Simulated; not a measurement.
# The band structure of puckered GeS 3 layers in an electric field

Puckered GeS 3 layers, a = 4.228 Å and b = 3.740 Å in the plane. Calculated with the PBE functional (a plane-wave cutoff of 420 eV and 10 × 12 × 1 k-points). The field stands at right angles to the layer. Each panel has its zero at its own valence-band top.

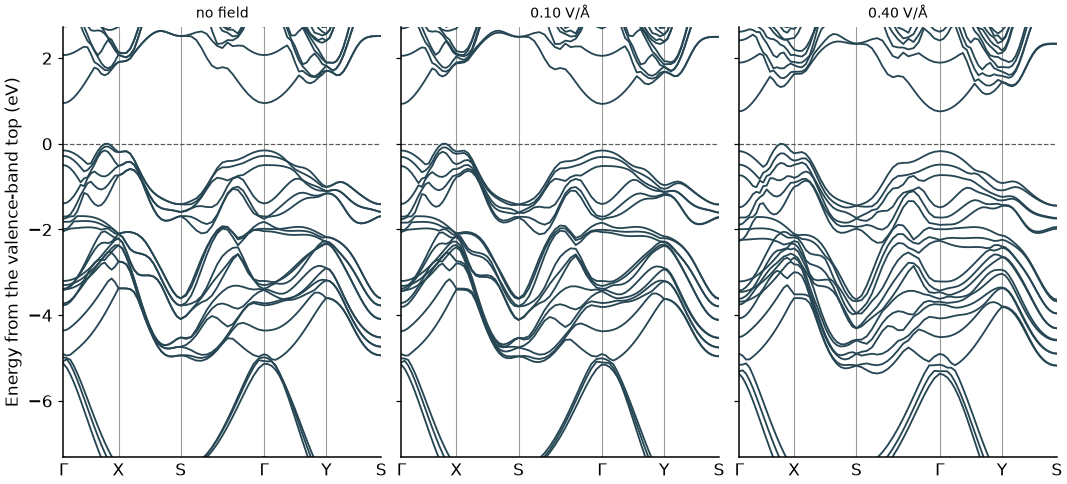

| field | gap on the path (eV) | smallest vertical gap (eV) | valence top | conduction bottom |
| --- | --- | --- | --- | --- |
| no field | 0.95 | 1.10 | between X and Γ (about 19 % of the way from X) | Γ |
| 0.10 V/Å | 0.93 | 1.09 | between X and Γ (about 25 % of the way from X) | Γ |
| 0.40 V/Å | 0.76 | 0.93 | between X and Γ (about 25 % of the way from X) | Γ |

The gap on this path is largest with no field, 0.95 eV, and smallest with 0.40 V/Å, 0.76 eV. PBE as a rule gives too small a gap, so the measured one is probably larger. The run leaves out spin–orbit coupling, which splits some of these bands by up to a few tenths of an eV.

What the underlying runs cost (PBE-D3(BJ), GeS, 12 atoms, k-mesh 10×12×1, cutoff 420 eV), all on 4 threads of Intel Xeon at 2.50GHz (Skylake/Cascade Lake), shared host:

| run | runs | wall time |
| --- | --- | --- |
| SCF, bands and DOS | 1 | 2.3 min |
| SCF and bands | 2 | 2.4 to 2.7 min each |
